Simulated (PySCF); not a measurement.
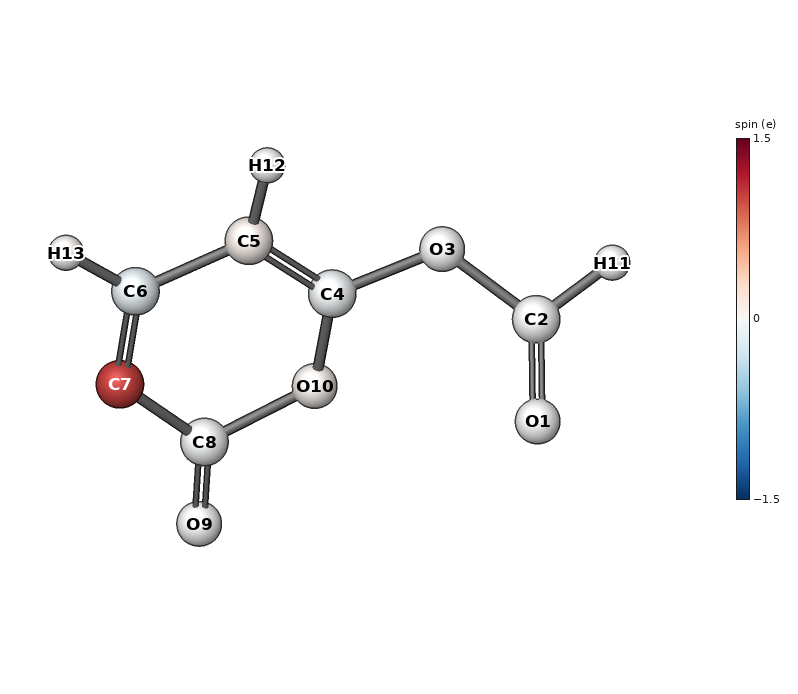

Atoms are coloured by their Mulliken spin populations. Charge 0, doublet. Computed geometry: GFN2-xTB optimisation. No frequency run is at hand to confirm it as a minimum. Level of theory: UKS B3LYP, pcH-1 on C H O, non-relativistic (PySCF 2.14.0).

### Which atom carries the largest spin population?

C7 (1.02 e).

### Which atom has the lowest spin population?

C6 (−0.12 e); a negative value comes from spin polarisation.

Give the Mulliken spin populations atom by atom.

```csv
atom,value (e)
O1,0.00
C2,0.00
O3,0.00
C4,−0.05
C5,0.07
C6,−0.12
C7,1.02
C8,−0.02
O9,0.01
O10,0.04
H11,0.00
H12,0.00
H13,0.03
```

Mulliken values depend strongly on the basis set.

Timing: the PySCF run behind this (13 atoms in its input) took 1.7 min of wall time on one thread of Arm Neoverse V1, with a peak memory of 0.97 GiB. The host was shared with other jobs.
